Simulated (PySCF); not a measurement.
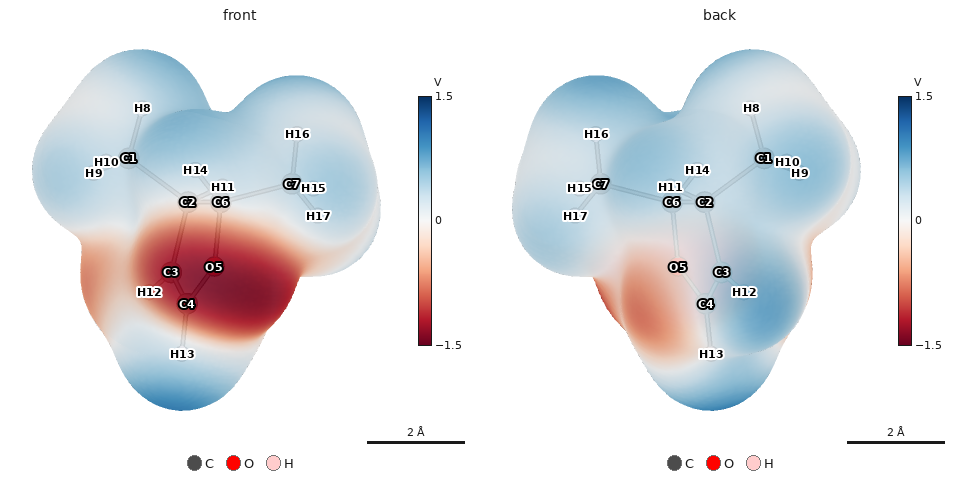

C₆H₁₀O. The molecular electrostatic potential painted on the density surface at 0.002 e/bohr³, seen from the front and from behind; the colour scale runs from red (negative) to blue (positive).

Geometry: GFN2-xTB.

All numbers below come from PBE0/pcSseg-1, SCF density, gas phase, non-relativistic in PySCF.

Input

```
{"job": {"kind": "nmr", "xc": "PBE0", "basis": "pcSseg-1"}, "charge": 0, "multiplicity": 1}
C     -1.046597    -1.634817    -0.334738
C     -0.467085    -0.394030     0.343985
C     -1.402764     0.783755     0.281890
C     -0.830927     1.753510    -0.415842
O      0.416191     1.473022    -0.871173
C      0.776120     0.170910    -0.387759
C      1.998802     0.287605     0.515138
H     -0.321740    -2.446352    -0.325358
H     -1.308280    -1.411851    -1.366906
H     -1.943043    -1.964391     0.185753
H     -0.218529    -0.645608     1.381028
H     -2.377012     0.793043     0.725759
H     -1.199170     2.728943    -0.678727
H      1.028243    -0.437860    -1.264872
H      2.812978     0.763978    -0.024790
H      2.315789    -0.700196     0.839493
H      1.760027     0.892368     1.387208
```

Command:

```sh
OMP_NUM_THREADS=1 python probes_run.py task.json out
```

Where is the surface potential most negative and most positive?

The most negative region (about −1.4 V) lies over O5, the most positive (about +0.9 V) over H13. O5 is a likely acceptor of a hydrogen bond.

Time and hardware: the PBE0/pcSseg-1 NMR shielding run behind this (17 atoms in its input) took 28 s on one thread of Intel Xeon Platinum 8488C, with a peak memory of 0.74 GiB. The host was shared with other jobs, which can slow a run.
